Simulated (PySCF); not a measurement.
# C₃H₄N₂, SMILES `c1c[nH]cn1`: electronic structure

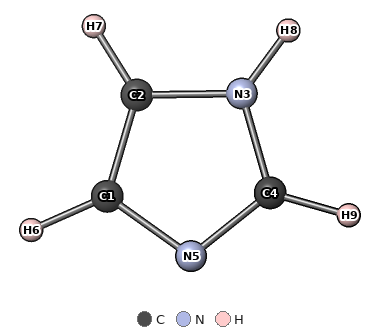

The molecule, with its atoms numbered as below. No frequency check shows the geometry to be a minimum.

Geometry (Å), atoms numbered from 1:

```
C1       1.1591    0.1208    0.0000
C2       0.4567   -1.0488    0.0000
N3      -0.8611   -0.6866    0.0000
C4      -0.8913    0.6681    0.0000
N5       0.3058    1.1781    0.0000
H6       2.2197    0.2702    0.0000
H7       0.7699   -2.0723    0.0000
H8      -1.6491   -1.3130    0.0000
H9      -1.8008    1.2347    0.0000
```

Part 1: Bonding charge

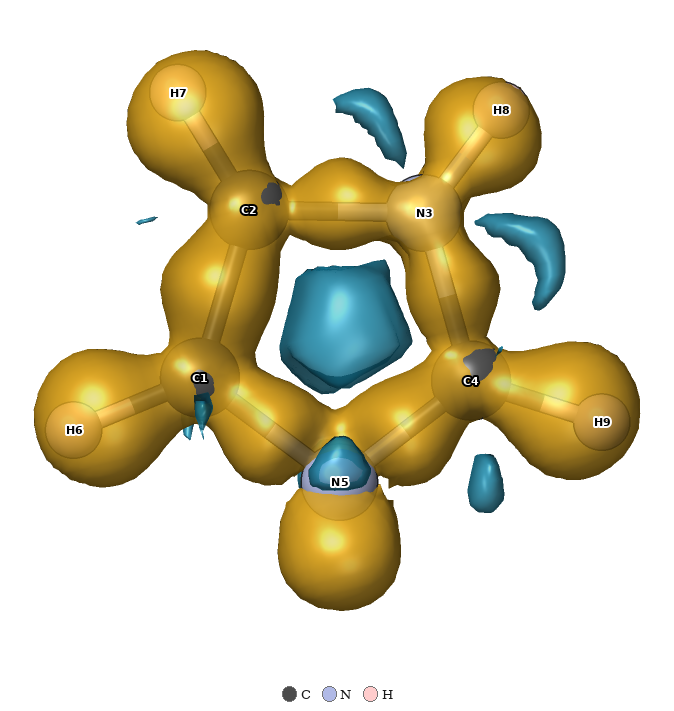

Deformation density (molecule less spherical, spin-averaged free atoms at the same positions), surfaces at ±0.1 e/Å³; yellow: gain, teal: loss.

Level of theory: ωB97X/def2-SVP (PySCF), at a geometry from GFN2-xTB.

Question: How much density has each bond gained at its critical point, relative to the free atoms?

Answer: N3–H8: +0.84 e/Å³ at the bond critical point (bond length 1.01 Å, Mayer order 0.9). C4–H9: +0.78 e/Å³ at the bond critical point (bond length 1.07 Å, Mayer order 1.0). C1–H6: +0.76 e/Å³ at the bond critical point (bond length 1.07 Å, Mayer order 1.0). C2–H7: +0.75 e/Å³ at the bond critical point (bond length 1.07 Å, Mayer order 1.0). C1–C2: +0.67 e/Å³ at the bond critical point (bond length 1.36 Å, Mayer order 1.6). C4–N5: +0.66 e/Å³ at the bond critical point (bond length 1.30 Å, Mayer order 1.7). C1–N5: +0.49 e/Å³ at the bond critical point (bond length 1.36 Å, Mayer order 1.4). N3–C4: +0.35 e/Å³ at the bond critical point (bond length 1.35 Å, Mayer order 1.2). C2–N3: +0.30 e/Å³ at the bond critical point (bond length 1.37 Å, Mayer order 1.2). In all, 2.1 electrons gather in the regions of gain relative to the promolecule.

Question: Where do the Hirshfeld charges lie?

Answer: The highest Hirshfeld charge is on H8 (+0.16 e), the lowest on N5 (−0.21 e).

Part 2: Bond critical points

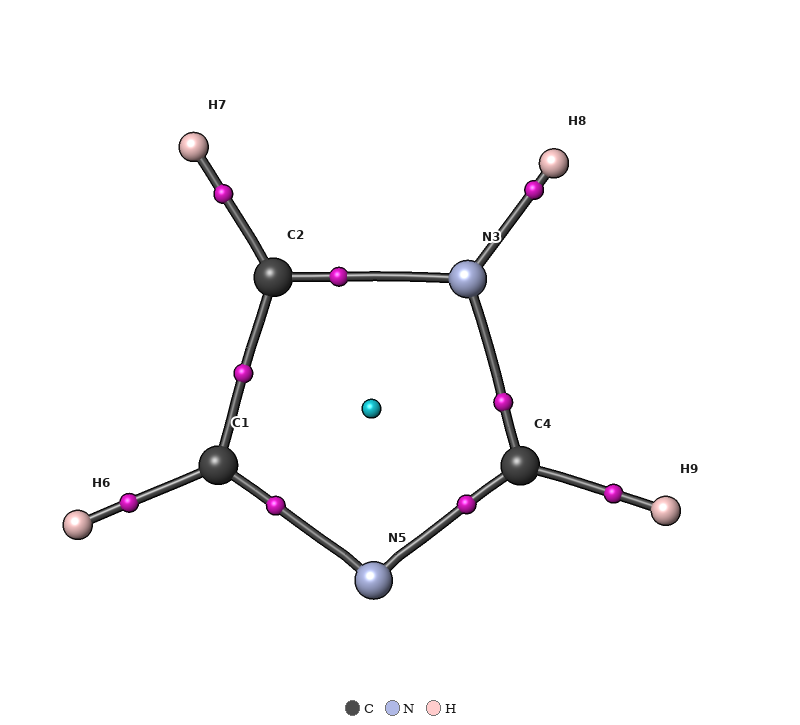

Molecular graph of the electron density (QTAIM): bond paths, bond critical points (magenta), ring points (cyan, if any); weak paths are dashed.

Question: How many critical points of each kind are there, and does the count close?

Answer: 9 nuclei, 9 bond, 1 ring and 0 cage critical points: 9 − 9 + 1 − 0 = 1, as the Poincaré–Hopf relation requires.

Question: What does the calculation give at each kind of bond critical point?

Answer:
```json
{"bond": "C4–N5", "length (Å)": "1.301", "ρ (a.u.)": "0.375", "∇²ρ (a.u.)": "−1.13", "ε": "0.30", "H (a.u.)": "−0.655"}
{"bond": "N3–H8", "length (Å)": "1.007", "ρ (a.u.)": "0.337", "∇²ρ (a.u.)": "−1.64", "ε": "0.03", "H (a.u.)": "−0.453"}
{"bond": "C1–N5", "length (Å)": "1.359", "ρ (a.u.)": "0.329", "∇²ρ (a.u.)": "−1.03", "ε": "0.14", "H (a.u.)": "−0.518"}
{"bond": "C1–C2", "length (Å)": "1.364", "ρ (a.u.)": "0.324", "∇²ρ (a.u.)": "−0.82", "ε": "0.39", "H (a.u.)": "−0.327"}
{"bond": "N3–C4", "length (Å)": "1.355", "ρ (a.u.)": "0.315", "∇²ρ (a.u.)": "−0.61", "ε": "0.21", "H (a.u.)": "−0.519"}
{"bond": "C2–N3", "length (Å)": "1.367", "ρ (a.u.)": "0.304", "∇²ρ (a.u.)": "−0.55", "ε": "0.18", "H (a.u.)": "−0.494"}
{"bond": "C4–H9", "length (Å)": "1.072", "ρ (a.u.)": "0.291", "∇²ρ (a.u.)": "−1.17", "ε": "0.05", "H (a.u.)": "−0.328"}
{"bond": "C1–H6", "length (Å)": "1.071", "ρ (a.u.)": "0.289", "∇²ρ (a.u.)": "−1.14", "ε": "0.04", "H (a.u.)": "−0.323"}
{"bond": "C2–H7", "length (Å)": "1.070", "ρ (a.u.)": "0.287", "∇²ρ (a.u.)": "−1.13", "ε": "0.05", "H (a.u.)": "−0.321"}
```

Question: What kind of interaction is N3–C4?

Answer: Shared-shell (covalent): ρ = 0.315, ∇²ρ = −0.61, H = −0.519 a.u. Its ellipticity of 0.21 shows that the density isn't cylindrical about the bond.

Part 3: Local ionisation energy

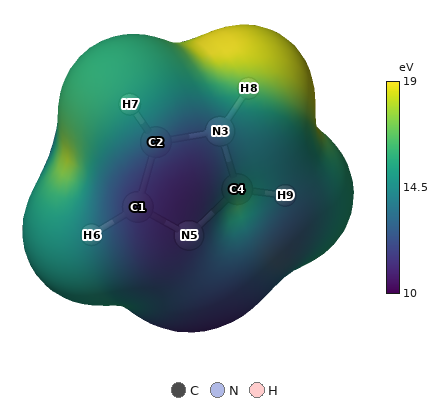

Average local ionisation energy on the surface of electron density 0.001 a.u.

Question: Locate the minima of the map.

Answer: The lowest value is 10.8 eV, off the molecular plane, over C2 (2.1 Å), and at like points elsewhere. Further minima include 10.8 eV, 1.9 Å from N5; 12.0 eV, off the molecular plane, over C4 (1.9 Å), and at like points elsewhere. For comparison, the highest occupied orbital lies at −8.9 eV.

Part 4: Excited states

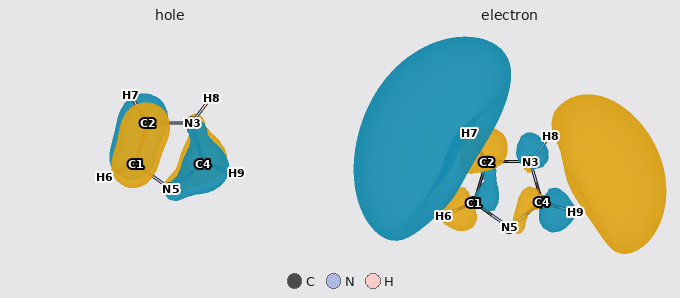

Leading natural transition orbital pair of S₂ (TDA singlet states); the surfaces enclose about 70 % of each orbital's density.

Level of theory: PBE0/6-311+G** (PySCF), at a geometry from GFN2-xTB.

Question: What kind of excitation is it, and where does it lie?

Answer: 6.53 eV (190 nm), f = 0.027, π → diffuse (Rydberg-like) orbital; the leading pair carries 100 %; hole on C2 (31 %), C1 (25 %) and C4 (22 %), electron on H7 (25 %), C2 (19 %) and H9 (12 %) (atom shares of so diffuse an orbital are rough); their centroids lie 1.2 Å apart; S₃ lies within 0.1 eV of it. In canonical orbitals it is mainly HOMO → LUMO+2 (97 %). The HOMO–LUMO gap is 6.79 eV.

Part 5: Magnetic shielding

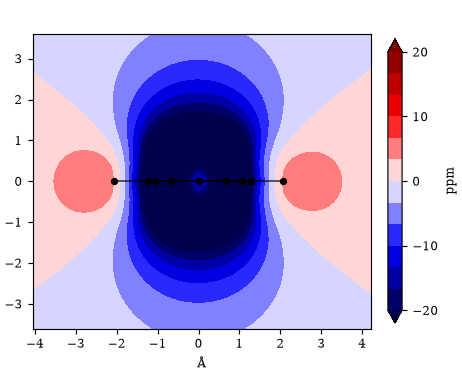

NICSzz (the component normal to the ring) in a plane perpendicular to the 5-membered ring C1/C2/N3/C4/N5; GIAO shieldings; atoms are projected onto the map; negative values mean shielding.

Level of theory: PBE0/def2-SVPD (PySCF), at a geometry from GFN2-xTB.

Question: Classify the ring and give its NICS values.

Answer: It is strongly diatropic (aromatic): NICS(0) = −12.7, NICS(1) = −10.7, NICS(1)zz = −32.6 ppm.

Question: What absolute proton shieldings does the same calculation give?

Answer: From 23.3 ppm (H8) to 24.9 ppm (H7).

Timing: 3 timed runs behind this (inputs of 9 atoms) needed 3.5 to 57 s of wall time each, on one thread of AMD EPYC 9R45 (Zen 5). The hosts were shared with other jobs, which can slow a run.
